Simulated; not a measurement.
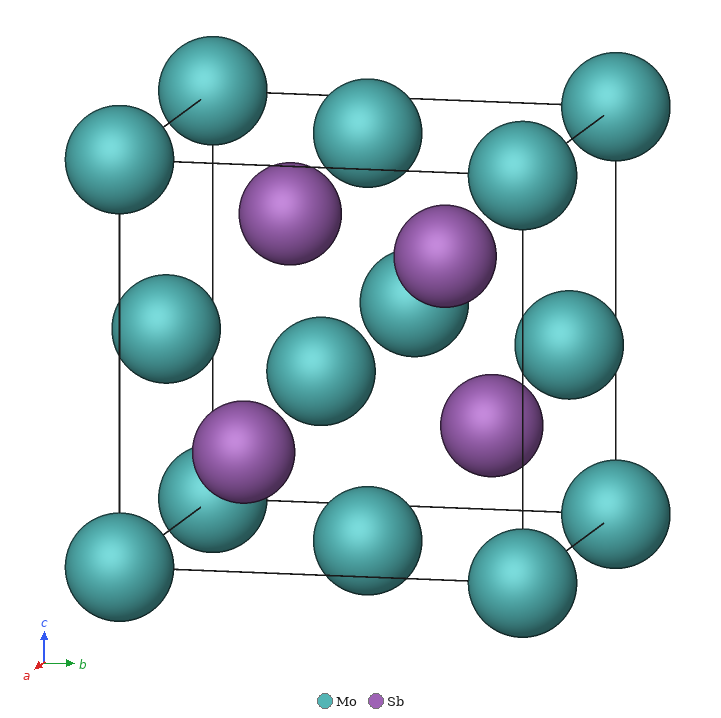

The structure above is drawn in spheres-only style and viewed slightly off an axis. Thin lines show the conventional unit cell, with boundary atoms drawn in all their periodic places.

SbMo, zinc blende (sphalerite type), space group F-43m (No. 216), a = 6.125 Å, b = 6.125 Å, c = 6.125 Å, α = 90.00°, β = 90.00°, γ = 90.00°. Starting structure: a structure type filled with these elements by a generator (whether the compound takes this form wasn't checked). Earlier steps of the study, as a rule a relaxation of our own, may have changed the cell and positions, so they can lie some per cent off the listed ones. It was run through an electronic-structure code as a DFT input.

This one geometry was computed with an electronic-structure code (DFT, plane waves, PAW) at five levels of theory: PBEsol, PBE, PBE with spin-orbit coupling, r2SCAN and LDA.

Which level gives the highest pressure at this volume, and what does that say about its equilibrium volume?

Answer. Highest: PBE (0.0 GPa) and PBE with spin-orbit coupling (0.0 GPa), which points to the largest equilibrium volume. Lowest, with the smallest volume: LDA (-5.0 GPa). Levels within 0.5 GPa of each other can't be told apart.

How does the band gap change with the level of theory?

Answer. All levels give a metal.

Collect the results in a table.

Answer.
| level | cutoff (eV) | k-mesh of the run's cell | gap (eV) | pressure (GPa) |
| --- | --- | --- | --- | --- |
| PBEsol | 420 | 10×10×10 | metal | -3.2 |
| PBE | 420 | 10×10×10 | metal | 0.0 |
| PBE with spin-orbit coupling | 420 | 10×10×10 | metal | 0.0 |
| r2SCAN | 500 | 10×10×10 | metal | -1.2 |
| LDA | 420 | 10×10×10 | metal | -5.0 |

Gaps are taken on the k-mesh, the band path or extra points of each run.

Wall time of the runs with 2 atoms in the input: LDA single point, 2.8 s; PBEsol single point, 2.9 s; r2SCAN single point, 8.3 s; PBE single point with spin-orbit coupling, 18 s; PBE single point, 22 s. They ran on 2 threads of Arm Neoverse V1. Launch command: `dft run input.yaml --threads 2 --pin off --max-ram 2662MiB --backend cpu --events-out ev --progress --plain --runs-dir out`. Each time covers all that its run computed. The hosts were shared with other jobs. The program was a development build.
